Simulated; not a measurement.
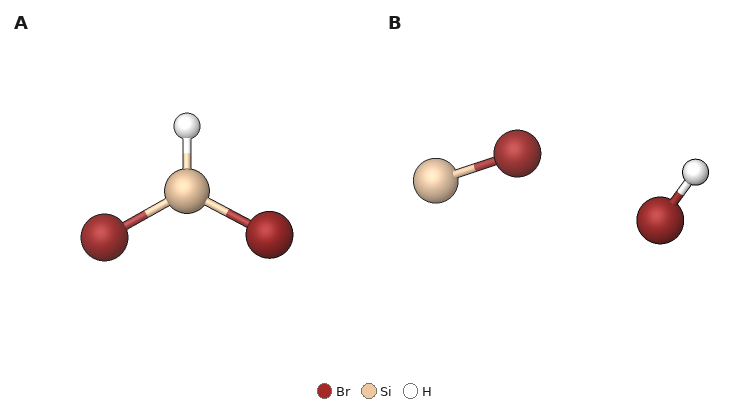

2 stationary structures of one formula. The species has charge +1 and is a spin singlet. Geometries: PBE0-D4/def2-TZVP. Electronic energies: RHF-CCSD(T) (frozen core)/def2-TZVPP, without zero-point energy. No frequency run is at hand to confirm each as a minimum.

> Which structure is the most stable?

A is lowest (C2v); B lies 35.6 kcal/mol above it.

Cost: of two timed runs behind this (CCSD(T)/def2-TZVPP; inputs of 4 atoms), the shorter needed 13 s of wall time and the longer 34 s, on 2 threads of Arm Neoverse V2. The hosts were shared with other jobs. The program was a development build.
